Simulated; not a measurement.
# Be2Rh3: a trial structure relaxed, part 2 of 4

Aim: relax a trial structure of Be2Rh3 and see where it ends.

DFT PBE, scalar-relativistic, plane waves, PAW. Earlier steps stand in the parts before.

**3. Rough relaxation on the coarse mesh**

Edit input.yaml of step 2 so:

```diff
@@ -24 +24,6 @@
   eigenvalues: true
+relax:
+  adjacent_minimum: "off"
+  f_tol: 0.04
+  max_steps: 70
+  cell: { stress_tol: 0.4 }
```

Started as:

```console
> dft run input.yaml --threads 1 --pin off --max-ram 2560MiB --backend cpu --events-out ev --progress --plain --runs-dir out
```

Output:

```text
Warning: RAYON_NUM_THREADS=1 ignored (pool sized by the plan → 1); use --threads N
Engine: dft, x86_64-unknown-linux-gnu
Pseudopotentials: kind: paw
Pseudopotential: Be, paw, valence charge 2, recommended cutoff 420 eV (normal), Be.paw
Pseudopotential: Rh, paw, valence charge 17, recommended cutoff 420 eV (normal), Rh.paw
Functional definition: PBE
  parameter kappa = 0.804
  parameter beta = 0.06672455060314922
  exchange = pbe_x(kappa = kappa, mu = beta*pi^2/3)
  correlation = pbe_c(beta = beta)
Crystal: 5 atoms, lattice volume = 40.547 Å³
Basis set: ecut = 420 eV, 791 PW (Γ), exchange–correlation on 50×50×48 points (8 copies of the dense FFT grid, shifted against one another)
Bands: 33, of which v1, the nominal top of the filled ones, is band 28 counted from 1 (27 counted from 0)
Symmetry: 24 space group operations
Space group: P6/mmm (ITA 191), of the structure as read, at distance tolerance 3.4e-5 Å
k-points: 28 of 216
Non-local potential: Be, projectors of the file, l = 0: 2, l = 1: 2, l = 2: 1
Non-local potential: Rh, projectors of the file, l = 0: 3, l = 1: 2, l = 2: 2, l = 3: 1
PAW form: soft (Blöchl's): semilocal exchange-correlation on the pseudo side does not see the compensation charge
PAW one-centre angular grid: Be, 110 points (default); XC on 64 Gauss nodes
PAW one-centre angular grid: Rh, 590 points (default); XC on 64 Gauss nodes
Initial density: superposition of atomic densities (neutral atoms: chi_scale 0, normalization atom), corrected by the library's trained network
Initial wavefunctions: pseudopotential atomic-orbital guess
Functional: x = pbe(κ = 0.804, μ = 0.2195149727645171), c = pbe(β = 0.06672455060314922)
SCF iter   1: F=—  HF=-19348.494552 eV  |F-HF|=—  |Δ(HF+E_count)|=         —  Δρ=7.25e-2  dr2=2.23e0  ethr=1.77e-3  ⟨swp⟩=7.1  Hψ=4552  notcnv=0
preconditioner: auto → Resta (q_TF=auto, 2.871 Å⁻¹)  ε∞=10.2  [insulator: Δε(μ)=0.202 eV  Ē_g=10.714 eV  σ=0.100 eV  W_gap=0.80  n_scr=20 (ndim 8)  ℏωp=32.5 eV  f_vac=0.028  D(μ)=0.27/eV (n_scr^D=0)  ε∞_Penn≈10.2]
SCF iter   2: F=—  HF=-19347.983842 eV  |F-HF|=—  |Δ(HF+E_count)|=   5.11e-1  Δρ=3.27e-2  dr2=3.49e-1  ethr=1.77e-3  ⟨swp⟩=2.7  Hψ=1634  notcnv=0  defer=30
preconditioner: auto → LDOS  [metal: Δε(μ)=0.044 eV  Ē_g=10.556 eV  σ=0.100 eV  W_gap=0.24  n_scr=20 (ndim 8)  ℏωp=32.5 eV  f_vac=0.025  D(μ)=1.87/eV (n_scr^D=20)  β→1.0]
SCF iter   3: F=—  HF=-19347.847309 eV  |F-HF|=—  |Δ(HF+E_count)|=   1.37e-1  Δρ=1.50e-2  dr2=6.44e-2  ethr=6.35e-4  ⟨swp⟩=2.5  Hψ=1720  notcnv=0  defer=30
SCF iter   4: F=—  HF=-19347.822693 eV  |F-HF|=—  |Δ(HF+E_count)|=   2.46e-2  Δρ=3.49e-3  dr2=2.78e-3  ethr=1.17e-4  ⟨swp⟩=2.5  Hψ=1758  notcnv=0  defer=29
SCF iter   5: F=—  HF=-19347.822581 eV  |F-HF|=—  |Δ(HF+E_count)|=   1.12e-4  Δρ=1.53e-3  dr2=3.48e-4  ethr=5.05e-6  ⟨swp⟩=2.6  Hψ=1686  notcnv=0  defer=29
SCF iter   6: F=—  HF=-19347.822498 eV  |F-HF|=—  |Δ(HF+E_count)|=   8.26e-5  Δρ=4.69e-4  dr2=3.27e-5  ethr=6.33e-7  ⟨swp⟩=2.4  Hψ=1540  notcnv=0  defer=29
SCF iter   7: F=—  HF=-19347.822634 eV  |F-HF|=—  |Δ(HF+E_count)|=   1.35e-4  Δρ=4.28e-5  dr2=3.31e-7  ethr=5.94e-8  ⟨swp⟩=3.0  Hψ=1728  notcnv=0  defer=29
SCF iter   8: F=-19347.822634 eV  HF=-19347.822634 eV  |F-HF|=1.34e-8  |Δ(HF+E_count)|=   6.49e-8  Δρ=1.45e-5  dr2=2.87e-8  ethr=1.82e-10  ⟨swp⟩=10.1  Hψ=4275  notcnv=0
SCF 1 converged in 8 iterations: F = -19347.822634 eV  dr2 = 2.87e-8
relax step   1: F+E_penalty+E_count = -19347.82263359 eV  Δ(F+E_penalty+E_count) = +0.000e0 eV  max|allowed force component| = 2.498e-17 eV/Å  Δτ_max = 0.0000 Å  P = +543.376 GPa  Ω = 40.547 Å³  (8 SCF iters, dr2 threshold 1.00e-7 eV, accepted)
Crystal: 5 atoms, lattice volume = 45.180 Å³
Basis set: ecut = 420 eV, 887 PW (Γ), exchange–correlation on 50×50×48 points (8 copies of the dense FFT grid, shifted against one another)
Initial density: handed on by an earlier stage of this run
Initial wavefunctions: those handed on with the density
iter 1 solved again at ethr=3.04e-4 eV; its pass at ethr=3.10e-3 eV (dr2=1.67e-1 eV) is discarded
SCF iter   1: F=—  HF=-19363.088115 eV  |F-HF|=—  |Δ(HF+E_count)|=         —  Δρ=2.16e-2  dr2=1.63e-1  ethr=3.04e-4  ⟨swp⟩=1.0  Hψ=5120  notcnv=0
preconditioner: auto → LDOS  [metal: Δε(μ)=0.079 eV  Ē_g=9.368 eV  σ=0.100 eV  W_gap=0.38  n_scr=20 (ndim 8)  ℏωp=30.8 eV  f_vac=0.027  D(μ)=1.19/eV (n_scr^D=8)  β→1.0]
SCF iter   2: F=—  HF=-19363.069120 eV  |F-HF|=—  |Δ(HF+E_count)|=   1.90e-2  Δρ=1.49e-2  dr2=8.28e-2  ethr=2.96e-4  ⟨swp⟩=2.5  Hψ=1777  notcnv=0
SCF iter   3: F=—  HF=-19363.040606 eV  |F-HF|=—  |Δ(HF+E_count)|=   2.85e-2  Δρ=2.72e-3  dr2=3.06e-3  ethr=1.50e-4  ⟨swp⟩=2.0  Hψ=1792  notcnv=0  defer=7
SCF iter   4: F=—  HF=-19363.040011 eV  |F-HF|=—  |Δ(HF+E_count)|=   5.95e-4  Δρ=4.35e-4  dr2=5.04e-5  ethr=5.57e-6  ⟨swp⟩=2.1  Hψ=1376  notcnv=0  defer=7
SCF iter   5: F=—  HF=-19363.040214 eV  |F-HF|=—  |Δ(HF+E_count)|=   2.03e-4  Δρ=8.25e-5  dr2=2.09e-6  ethr=9.16e-8  ⟨swp⟩=2.2  Hψ=1590  notcnv=0  defer=7
SCF iter   6: F=-19363.040214 eV  HF=-19363.040214 eV  |F-HF|=2.99e-8  |Δ(HF+E_count)|=   3.41e-7  Δρ=9.38e-6  dr2=2.72e-8  ethr=9.09e-10  ⟨swp⟩=7.6  Hψ=4243  notcnv=0
the search or the solves at the SCF's close seem to have found levels that the self-consistency loop had missed (the run counts 2). By its estimate they hold under 1e-12 electrons; where the run keeps them, the occupations were computed again with them
SCF 2 converged in 6 iterations: F = -19363.040214 eV  dr2 = 2.72e-8
relax step   2: F+E_penalty+E_count = -19363.04021429 eV  Δ(F+E_penalty+E_count) = -1.522e1 eV  max|allowed force component| = 2.313e-17 eV/Å  Δτ_max = 0.0000 Å  P = +357.947 GPa  Ω = 45.180 Å³  energy of the carried Pulay correction = -1.655e-2 eV  (6 SCF iters, dr2 threshold 5.00e-7 eV, accepted)
Crystal: 5 atoms, lattice volume = 50.412 Å³
Basis set: ecut = 420 eV, 959 PW (Γ), exchange–correlation on 50×50×48 points (8 copies of the dense FFT grid, shifted against one another)
iter 1 solved again at ethr=2.27e-4 eV; its pass at ethr=3.10e-3 eV (dr2=1.25e-1 eV) is discarded
SCF iter   1: F=—  HF=-19373.751571 eV  |F-HF|=—  |Δ(HF+E_count)|=         —  Δρ=1.81e-2  dr2=1.23e-1  ethr=2.27e-4  ⟨swp⟩=1.1  Hψ=5087  notcnv=0
preconditioner: auto → LDOS  [metal: Δε(μ)=0.030 eV  Ē_g=8.332 eV  σ=0.100 eV  W_gap=0.17  n_scr=20 (ndim 8)  ℏωp=29.1 eV  f_vac=0.038  D(μ)=4.01/eV (n_scr^D=46)  β→1.0]
SCF iter   2: F=—  HF=-19373.724064 eV  |F-HF|=—  |Δ(HF+E_count)|=   2.75e-2  Δρ=8.64e-3  dr2=2.40e-2  ethr=2.23e-4  ⟨swp⟩=2.0  Hψ=1765  notcnv=0
SCF iter   3: F=—  HF=-19373.719383 eV  |F-HF|=—  |Δ(HF+E_count)|=   4.68e-3  Δρ=1.79e-3  dr2=1.27e-3  ethr=4.37e-5  ⟨swp⟩=2.0  Hψ=1707  notcnv=0  defer=2
SCF iter   4: F=—  HF=-19373.719283 eV  |F-HF|=—  |Δ(HF+E_count)|=   9.96e-5  Δρ=3.77e-4  dr2=6.33e-5  ethr=2.32e-6  ⟨swp⟩=2.2  Hψ=1349  notcnv=0  defer=2
SCF iter   5: F=—  HF=-19373.719427 eV  |F-HF|=—  |Δ(HF+E_count)|=   1.44e-4  Δρ=1.21e-4  dr2=4.47e-6  ethr=1.15e-7  ⟨swp⟩=2.1  Hψ=1403  notcnv=0  defer=2
SCF iter   6: F=-19373.719427 eV  HF=-19373.719427 eV  |F-HF|=1.07e-8  |Δ(HF+E_count)|=   6.16e-7  Δρ=1.80e-5  dr2=7.73e-8  ethr=9.09e-10  ⟨swp⟩=7.8  Hψ=4336  notcnv=0
SCF 3 converged in 6 iterations: F = -19373.719427 eV  dr2 = 7.73e-8
relax step   3: F+E_penalty+E_count = -19373.71942670 eV  Δ(F+E_penalty+E_count) = -1.068e1 eV  max|allowed force component| = 1.249e-17 eV/Å  Δτ_max = 0.0000 Å  P = +230.202 GPa  Ω = 50.412 Å³  energy of the carried Pulay correction = -3.314e-2 eV  (6 SCF iters, dr2 threshold 5.00e-7 eV, accepted)
[... from here on, the SCF cycles and remarks between the steps are left out ...]
relax step   4: F+E_penalty+E_count = -19381.06072906 eV  Δ(F+E_penalty+E_count) = -7.341e0 eV  max|allowed force component| = 1.677e-17 eV/Å  Δτ_max = 0.0000 Å  P = +143.252 GPa  Ω = 55.945 Å³  energy of the carried Pulay correction = -4.893e-2 eV  (6 SCF iters, dr2 threshold 5.00e-7 eV, accepted)
relax step   5: F+E_penalty+E_count = -19385.65690957 eV  Δ(F+E_penalty+E_count) = -4.596e0 eV  max|allowed force component| = 9.252e-18 eV/Å  Δτ_max = 0.0000 Å  P = +80.314 GPa  Ω = 61.619 Å³  energy of the carried Pulay correction = -6.357e-2 eV  (6 SCF iters, dr2 threshold 5.00e-7 eV, accepted)
relax step   6: F+E_penalty+E_count = -19387.97372282 eV  Δ(F+E_penalty+E_count) = -2.317e0 eV  max|allowed force component| = 1.249e-17 eV/Å  Δτ_max = 0.0000 Å  P = +28.328 GPa  Ω = 69.174 Å³  energy of the carried Pulay correction = -7.974e-2 eV  (6 SCF iters, dr2 threshold 5.00e-7 eV, accepted)
relax step   7: F+E_penalty+E_count = -19388.52647162 eV  Δ(F+E_penalty+E_count) = -5.527e-1 eV  max|allowed force component| = 2.313e-17 eV/Å  Δτ_max = 0.0000 Å  P = +2.262 GPa  Ω = 72.990 Å³  energy of the carried Pulay correction = -8.795e-2 eV  (6 SCF iters, dr2 threshold 5.00e-7 eV, accepted)
relax step   8: F+E_penalty+E_count = -19388.58977713 eV  Δ(F+E_penalty+E_count) = -6.331e-2 eV  max|allowed force component| = 8.327e-18 eV/Å  Δτ_max = 0.0000 Å  P = +0.683 GPa  Ω = 72.162 Å³  energy of the carried Pulay correction = -8.729e-2 eV  (6 SCF iters, dr2 threshold 5.00e-7 eV, accepted)
relax step   9: F+E_penalty+E_count = -19388.58981137 eV  Δ(F+E_penalty+E_count) = -3.423e-5 eV  max|allowed force component| = 2.776e-17 eV/Å  Δτ_max = 0.0000 Å  P = -0.072 GPa  Ω = 72.333 Å³  energy of the carried Pulay correction = -8.760e-2 eV  (4 SCF iters, dr2 threshold 5.00e-7 eV, accepted)
relax step  10: F+E_penalty+E_count = -19390.43462636 eV  Δ(F+E_penalty+E_count) = -1.845e0 eV  max|allowed force component| = 3.840e-17 eV/Å  Δτ_max = 0.0000 Å  P = +29.526 GPa  Ω = 72.333 Å³  stress off target by 3.93e1 GPa  SCF on the basis re-selected at this cell (its energy is not comparable with the rows above)  (7 SCF iters)
relax step  11: F+E_penalty+E_count = -19391.27555682 eV  Δ(F+E_penalty+E_count) = -8.409e-1 eV  max|allowed force component| = 1.388e-17 eV/Å  Δτ_max = 0.0000 Å  P = +15.308 GPa  Ω = 76.702 Å³  energy of the carried Pulay correction = -3.774e-3 eV  (6 SCF iters, dr2 threshold 5.00e-7 eV, accepted)
relax step  12: F+E_penalty+E_count = -19391.72757673 eV  Δ(F+E_penalty+E_count) = -4.520e-1 eV  max|allowed force component| = 4.626e-18 eV/Å  Δτ_max = 0.0000 Å  P = +3.821 GPa  Ω = 81.730 Å³  energy of the carried Pulay correction = -1.040e-2 eV  (6 SCF iters, dr2 threshold 5.00e-7 eV, accepted)
relax step  13: F+E_penalty+E_count = -19391.80850069 eV  Δ(F+E_penalty+E_count) = -8.092e-2 eV  max|allowed force component| = 3.701e-17 eV/Å  Δτ_max = 0.0000 Å  P = +0.507 GPa  Ω = 83.425 Å³  energy of the carried Pulay correction = -1.306e-2 eV  (6 SCF iters, dr2 threshold 5.00e-7 eV, accepted)
relax step  14: F+E_penalty+E_count = -19391.84433905 eV  Δ(F+E_penalty+E_count) = -3.584e-2 eV  max|allowed force component| = 1.665e-17 eV/Å  Δτ_max = 0.0000 Å  P = -0.494 GPa  Ω = 83.790 Å³  energy of the carried Pulay correction = -1.394e-2 eV  (6 SCF iters, dr2 threshold 5.00e-7 eV, accepted)
relax step  15: F+E_penalty+E_count = -19391.91627696 eV  Δ(F+E_penalty+E_count) = -7.194e-2 eV  max|allowed force component| = 4.533e-17 eV/Å  Δτ_max = 0.0000 Å  P = -0.318 GPa  Ω = 82.999 Å³  energy of the carried Pulay correction = -1.366e-2 eV  (7 SCF iters, dr2 threshold 5.00e-7 eV, accepted)
relax step  16: F+E_penalty+E_count = -19392.03211098 eV  Δ(F+E_penalty+E_count) = -1.158e-1 eV  max|allowed force component| = 1.850e-17 eV/Å  Δτ_max = 0.0000 Å  P = +0.568 GPa  Ω = 81.725 Å³  energy of the carried Pulay correction = -1.269e-2 eV  (7 SCF iters, dr2 threshold 5.00e-7 eV, accepted)
relax step  17: F+E_penalty+E_count = -19392.01566162 eV  Δ(F+E_penalty+E_count) = +1.645e-2 eV  max|allowed force component| = 2.591e-17 eV/Å  Δτ_max = 0.0000 Å  P = +1.293 GPa  Ω = 80.800 Å³  energy of the carried Pulay correction = -1.219e-2 eV  (6 SCF iters, dr2 threshold 5.00e-7 eV, rejected (line search))
relax step  18: F+E_penalty+E_count = -19392.04197067 eV  Δ(F+E_penalty+E_count) = -9.860e-3 eV  max|allowed force component| = 3.146e-17 eV/Å  Δτ_max = 0.0000 Å  P = -1.095 GPa  Ω = 82.427 Å³  energy of the carried Pulay correction = -1.407e-2 eV  (8 SCF iters, accepted)
relax step  19: F+E_penalty+E_count = -19392.04645148 eV  Δ(F+E_penalty+E_count) = -4.481e-3 eV  max|allowed force component| = 2.544e-17 eV/Å  Δτ_max = 0.0000 Å  P = +0.046 GPa  Ω = 81.797 Å³  energy of the carried Pulay correction = -1.312e-2 eV  (5 SCF iters, dr2 threshold 5.00e-7 eV, accepted)
relax step  20: F+E_penalty+E_count = -19392.12075178 eV  Δ(F+E_penalty+E_count) = -7.430e-2 eV  max|allowed force component| = 3.423e-17 eV/Å  Δτ_max = 0.0000 Å  P = +1.525 GPa  Ω = 81.797 Å³  stress off target by 2.28e0 GPa  SCF on the basis re-selected at this cell (its energy is not comparable with the rows above)  (7 SCF iters)
relax step  21: F+E_penalty+E_count = -19392.13801193 eV  Δ(F+E_penalty+E_count) = -1.726e-2 eV  max|allowed force component| = 3.701e-18 eV/Å  Δτ_max = 0.0000 Å  P = +0.763 GPa  Ω = 82.434 Å³  energy of the carried Pulay correction = -3.270e-4 eV  (5 SCF iters, dr2 threshold 5.00e-7 eV, accepted)
relax step  22: F+E_penalty+E_count = -19392.14051469 eV  Δ(F+E_penalty+E_count) = -2.503e-3 eV  max|allowed force component| = 2.313e-17 eV/Å  Δτ_max = 0.0000 Å  P = -0.122 GPa  Ω = 83.145 Å³  energy of the carried Pulay correction = -6.626e-4 eV  (5 SCF iters, dr2 threshold 5.00e-7 eV, accepted)
iter 1 solved again at ethr=1.45e-6 eV; its pass at ethr=3.10e-3 eV (dr2=7.95e-4 eV) is discarded
SCF iter   1: F=—  HF=-19392.137108 eV  |F-HF|=—  |Δ(HF+E_count)|=         —  Δρ=3.99e-4  dr2=5.10e-6  ethr=1.45e-6  ⟨swp⟩=3.0  Hψ=6195  notcnv=0
preconditioner: auto → LDOS  [metal: Δε(μ)=0.018 eV  Ē_g=5.035 eV  σ=0.100 eV  W_gap=0.10  n_scr=26 (ndim 8)  ℏωp=22.7 eV  f_vac=0.137  D(μ)=9.43/eV (n_scr^D=130)  β→1.0]
SCF iter   2: F=—  HF=-19392.141096 eV  |F-HF|=—  |Δ(HF+E_count)|=   3.99e-3  Δρ=5.94e-5  dr2=2.22e-6  ethr=9.28e-9  ⟨swp⟩=3.0  Hψ=1863  notcnv=0
SCF iter   3: F=—  HF=-19392.141092 eV  |F-HF|=—  |Δ(HF+E_count)|=   3.89e-6  Δρ=2.76e-5  dr2=2.89e-7  ethr=4.03e-9  ⟨swp⟩=2.0  Hψ=1291  notcnv=0
SCF iter   4: F=—  HF=-19392.141096 eV  |F-HF|=—  |Δ(HF+E_count)|=   3.36e-6  Δρ=1.70e-5  dr2=1.03e-7  ethr=5.26e-10  ⟨swp⟩=2.1  Hψ=1222  notcnv=0
SCF iter   5: F=—  HF=-19392.141097 eV  |F-HF|=—  |Δ(HF+E_count)|=   1.02e-6  Δρ=6.82e-6  dr2=4.25e-8  ethr=1.87e-10  ⟨swp⟩=2.1  Hψ=1202  notcnv=0
SCF iter   6: F=-19392.141097 eV  HF=-19392.141097 eV  |F-HF|=3.03e-9  |Δ(HF+E_count)|=   8.12e-8  Δρ=1.44e-6  dr2=1.29e-9  ethr=5.82e-12  ⟨swp⟩=4.1  Hψ=4062  notcnv=0
SCF 23 converged in 6 iterations: F = -19392.141097 eV  dr2 = 1.29e-9
relax step  23: F+E_penalty+E_count = -19392.14109691 eV  Δ(F+E_penalty+E_count) = -5.822e-4 eV  max|allowed force component| = 1.388e-17 eV/Å  Δτ_max = 0.0000 Å  P = -0.131 GPa  Ω = 83.145 Å³  stress off target by 2.53e-1 GPa  SCF on the basis re-selected at this cell (its energy is not comparable with the rows above)  (6 SCF iters)
basis re-selected at this cell: Δ(F+E_penalty+E_count) = -5.822e-4 eV, ΔP = -0.009 GPa vs the last step (what re-selecting the basis moved, of the pressure what is left beyond the Pulay correction that the steps carried, after the strain that the cell walked since its last selection, with what the two solves' SCF thresholds leave and, on support functions, any second-order correction that the steps lacked; it is no measure of the basis error at this ecutwfc). This SCF's stress stands 2.53e-1 GPa from its target on what of the cell is left free (relax.cell.stress_tol is 4.00e-1 GPa) and its largest allowed force component is 1.39e-17 eV/Å (relax.f_tol is 4.00e-2 eV/Å): within both
SCF converged after 6 iterations
Free energy (F): -19392.141097 eV
Harris-Foulkes:  -19392.141097 eV  (|F-HF|=3.03e-9)
Internal energy: -19392.093940 eV  (E = F + TS)
E sigma→0 (E₀):  -19392.117518 eV
Entropy (-TS):   -0.047157 eV (-9.431 meV/atom)
Fermi energy:    10.115796 eV
--- Per-component energies (eV) ---
  E_band       = -794.111295
  E_kinetic    = 1761.297564
  E_local      = -8038.660580  (includes V_loc(G=0)·N_el)
  E_nonlocal   = 1081.694518
  E_hartree    = 3047.840684
  E_xc         = -701.423325
  E_vxc        = -871.856493  (∫ρ·V_xc dr)
  E_paw        = -10883.783765  (= ΣΔE_a)
  E_vpaw       = -822.273939  (= ΣTr[D̂ρ^β])
  E_aug_tail   = 0.002713  (compensation charges beyond the density's cutoff)
  E_ewald      = -5659.061749
  E_smearing   = -0.047157  (= −TS)
  E_closure    = -0.000000  (closes the sum)
  Σ components = -19392.141097   (vs F -19392.141097, Δ=0.00e0)
--- Forces (eV/Å), atoms counted from 1 ---
  atom   1  Be    -0.00000000    -0.00000000     0.00000000
  atom   2  Be     0.00000000     0.00000000     0.00000000
  atom   3  Rh     0.00000000     0.00000000     0.00000000
  atom   4  Rh    -0.00000000     0.00000000     0.00000000
  atom   5  Rh     0.00000000    -0.00000000     0.00000000
  max |Σ_I F_I| component: 3.37e-29 eV/Å
--- Stress (GPa, compression-positive) ---
       -0.070525       0.000000       0.000000
        0.000000      -0.070525       0.000000
        0.000000       0.000000      -0.252973
  P = ⅓ Tr σ = -0.1313 GPa (-1.313 kbar)
--- Band table (eV; the first three rows and the last of 28) ---
  k-point 0: bands = ["-67.4766", "-67.4403", "-67.4403", "-35.8280", "-35.5281", "-35.5281", "-35.3388", "-35.2966", "-35.2966", "-35.1721", "-35.1721", "-35.0689", "3.2101", "6.1995", "6.1995", "6.2750", "6.5842", "7.3405", "7.3405", "7.9077", "8.8396", "8.9971", "8.9971", "9.9719", "9.9719", "10.0982", "10.0982", "10.3874", "11.4243", "11.7772", "11.7772", "14.4865", "14.4865"]
  k-point 1: bands = ["-67.4750", "-67.4387", "-67.4387", "-35.8261", "-35.5256", "-35.5256", "-35.3637", "-35.3210", "-35.3210", "-35.1701", "-35.1701", "-35.0671", "3.5243", "5.9880", "6.4848", "6.6317", "6.6317", "7.6502", "7.6502", "8.0441", "8.1502", "8.1502", "9.4723", "9.8130", "9.8130", "10.0107", "10.0107", "10.1799", "11.4347", "13.0449", "13.0449", "14.2927", "14.2927"]
  k-point 2: bands = ["-67.4720", "-67.4356", "-67.4356", "-35.8223", "-35.5206", "-35.5206", "-35.4131", "-35.3696", "-35.3696", "-35.1660", "-35.1660", "-35.0636", "4.0804", "5.2130", "7.1524", "7.1524", "7.1781", "7.1781", "7.2916", "8.3393", "9.0551", "9.0551", "9.3152", "9.3152", "9.7964", "10.1028", "10.1028", "10.3043", "11.4557", "12.9276", "13.4563", "13.4563", "15.2495"]
  k-point 27: bands = ["-67.4522", "-67.4522", "-67.4340", "-35.6621", "-35.6621", "-35.4935", "-35.4158", "-35.4158", "-35.3938", "-35.1897", "-35.1221", "-35.1221", "5.7908", "5.7908", "6.1636", "6.1636", "7.3336", "7.8138", "7.8521", "8.3382", "8.3382", "8.8659", "8.8659", "9.8909", "9.9062", "9.9062", "10.4884", "11.1697", "11.1697", "12.0196", "12.0196", "12.9660", "14.0720"]
--- Relaxed structure (20 steps of the walk, 19 accepted, 3 SCFs on fresh bases) ---
  F+E_penalty+E_count = -19392.14109691 eV   max|allowed force component| = 1.388e-17 eV/Å   (the final SCF, on the basis selected at the relaxed cell)
  cell:  # Å, volume = 83.1452 Å³
    - [5.582362693575075, 4.381229503717393e-9, 0.0]
    - [-2.7911813505817937, 4.834467903583925, 0.0]
    - [0.0, 0.0, 3.0808490097847168]
  atoms:
    - { symbol: Be, position: [0.3333333333333333, 0.6666666666666665, 0.0] }
    - { symbol: Be, position: [0.6666666666666665, 0.3333333333333333, 0.0] }
    - { symbol: Rh, position: [0.5, 0.0, 0.49999999999999994] }
    - { symbol: Rh, position: [5.551115123125783e-17, 0.49999999999999994, 0.49999999999999994] }
    - { symbol: Rh, position: [0.5, 0.49999999999999994, 0.49999999999999994] }
```

Wall time 76 s (1 thread of Intel Xeon Platinum 8375C at 2.90GHz (Ice Lake), shared host); peak memory 0.41 GiB.

The steps of the relaxation:

| step | energy from step 1 (eV/cell) | largest force component (eV/Å) | pressure (GPa) | volume (Å³) |
| --- | --- | --- | --- | --- |
| 1 | 0.0000 | 0.0000 | 543.38 | 40.55 |
| 2 | -15.2176 | 0.0000 | 357.95 | 45.18 |
| 3 | -25.8968 | 0.0000 | 230.20 | 50.41 |
| 4 | -33.2381 | 0.0000 | 143.25 | 55.95 |
| 5 | -37.8343 | 0.0000 | 80.31 | 61.62 |
| 6 | -40.1511 | 0.0000 | 28.33 | 69.17 |
| 7 | -40.7038 | 0.0000 | 2.26 | 72.99 |
| 8 | -40.7671 | 0.0000 | 0.68 | 72.16 |
| 9 | -40.7672 | 0.0000 | -0.07 | 72.33 |
| 10 | -42.6120 | 0.0000 | 29.53 | 72.33 |
| 11 | -43.4529 | 0.0000 | 15.31 | 76.70 |
| 12 | -43.9049 | 0.0000 | 3.82 | 81.73 |
| 13 | -43.9859 | 0.0000 | 0.51 | 83.42 |
| 14 | -44.0217 | 0.0000 | -0.49 | 83.79 |
| 15 | -44.0936 | 0.0000 | -0.32 | 83.00 |
| 16 | -44.2095 | 0.0000 | 0.57 | 81.73 |
| 17 | -44.1930 | 0.0000 | 1.29 | 80.80 |
| 18 | -44.2193 | 0.0000 | -1.10 | 82.43 |
| 19 | -44.2238 | 0.0000 | 0.05 | 81.80 |
| 20 | -44.2981 | 0.0000 | 1.53 | 81.80 |
| 21 | -44.3154 | 0.0000 | 0.76 | 82.43 |
| 22 | -44.3179 | 0.0000 | -0.12 | 83.15 |
| 23 | -44.3185 | 0.0000 | -0.13 | 83.15 |

Step 1 is the start. Steps 10, 20, 23 each repeat the geometry before them on a plane-wave basis chosen anew, so the energy can jump there without any move. Step 17 was tried and not accepted.

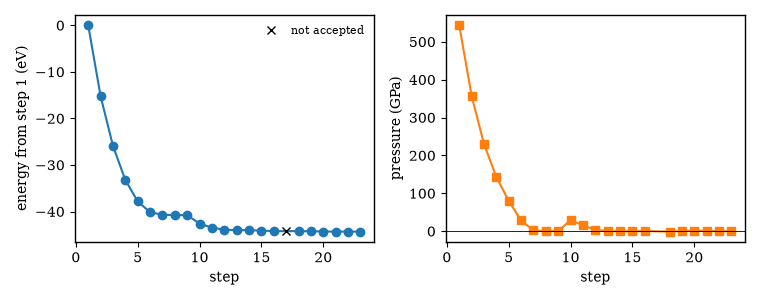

Energy and pressure along the relaxation.

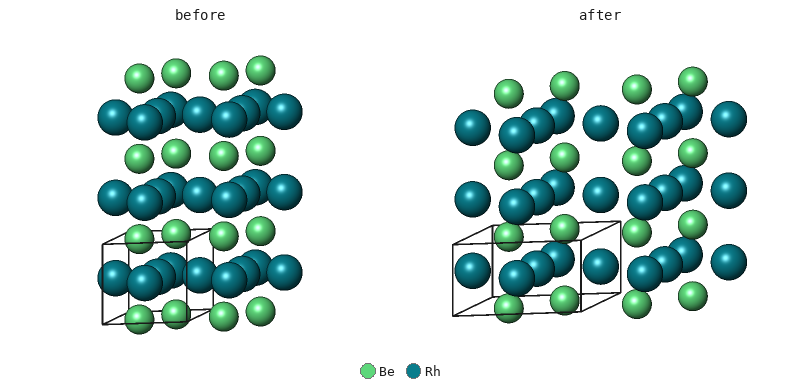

Before and after, at one scale.

|  | before | after | change |
| --- | --- | --- | --- |
| a (Å) | 3.678 | 5.582 | +51.8 % |
| b (Å) | 3.678 | 5.582 | +51.8 % |
| c (Å) | 3.461 | 3.081 | -11.0 % |
| volume (Å³/atom) | 8.11 | 16.63 | +105.1 % |
| shortest distance (Å) | 1.839 | 2.229 | +21.2 % |
| space group (0.01 Å) | P6/mmm | P6/mmm | same |

The run keeps the 24 symmetry operations of the start, so it could not have lowered the symmetry.

(Continued in part 3 of 4.)
